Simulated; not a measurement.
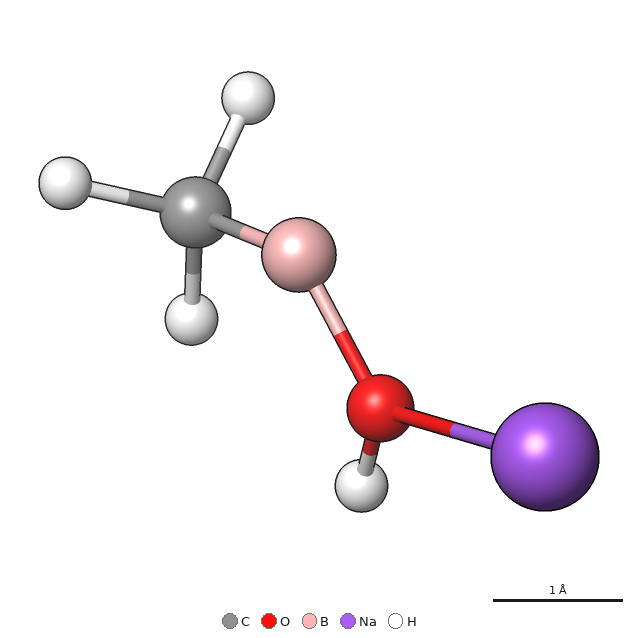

The structure as it stands in the input.

Input:

```yaml
crystal:
  periodic: [false, false, false]
  atoms:
    - {symbol: C, position_ang: [0.318023, 1.128518, 0.236291]}
    - {symbol: O, position_ang: [-0.257904, -1.188515, -0.233496]}
    - {symbol: B, position_ang: [-0.610137, 0.114767, -0.105069]}
    - {symbol: Na, position_ang: [-1.904867, -2.721901, -0.797975]}
    - {symbol: H, position_ang: [1.320963, 0.709317, 0.366592]}
    - {symbol: H, position_ang: [-0.000853, 1.609801, 1.164575]}
    - {symbol: H, position_ang: [0.335738, 1.880805, -0.556626]}
    - {symbol: H, position_ang: [0.682555, -1.362362, -0.071585]}
basis:
  gaussian: {orbitals: def2-SVP}
hamiltonian: {xc: pbe, dispersion: d4}
relax: {f_tol: 0.03, max_steps: 250}
```

Command:

```sh
dft run in.yaml --threads 2 --pin off --events-out ev --progress --plain --max-ram 4352MiB
```

What the program printed (its end):

```
mean field -8229.43855913 eV, -302.4262889342 hartree, gradient 2.3e-5 eV, S^2 0.000000; 1 other end points of the search recorded, 0 dependent functions left out
the calculation of the forces begins
reference -8229.43860675 eV, -302.4262906843 hartree; 17, 17 occupied and 60, 60 virtual orbitals, 862 factors
Total energy: -8229.55772308 eV, -302.4306681285 hartree
Atom 0 at     0.150820     0.910425     0.170619 Å, force    -0.014477    -0.018251    -0.005808 eV/Å
Atom 1 at     0.564802    -1.593830    -0.135656 Å, force     0.018550     0.002339     0.004539 eV/Å
Atom 2 at    -0.338062    -0.566504    -0.154585 Å, force     0.016516     0.022888     0.007211 eV/Å
Atom 3 at    -2.717017    -1.208824    -0.721205 Å, force    -0.012295    -0.004384    -0.003990 eV/Å
Atom 4 at     1.243682     0.989358     0.406846 Å, force    -0.004502    -0.002503    -0.002065 eV/Å
Atom 5 at    -0.421377     1.324759     1.028831 Å, force     0.002884     0.006312     0.004849 eV/Å
Atom 6 at    -0.068858     1.583757    -0.686347 Å, force     0.003123     0.005239    -0.000571 eV/Å
Atom 7 at     1.469528    -1.268711     0.094204 Å, force    -0.009799    -0.011639    -0.004165 eV/Å
Dipole moment:    -0.496744    -0.061630    -0.106429 e Å
```

Time and hardware: the run behind this (8 atoms in its input) took 24 s (wall time) on 2 threads of Arm Neoverse V1. The host was shared, and the program was a development build.
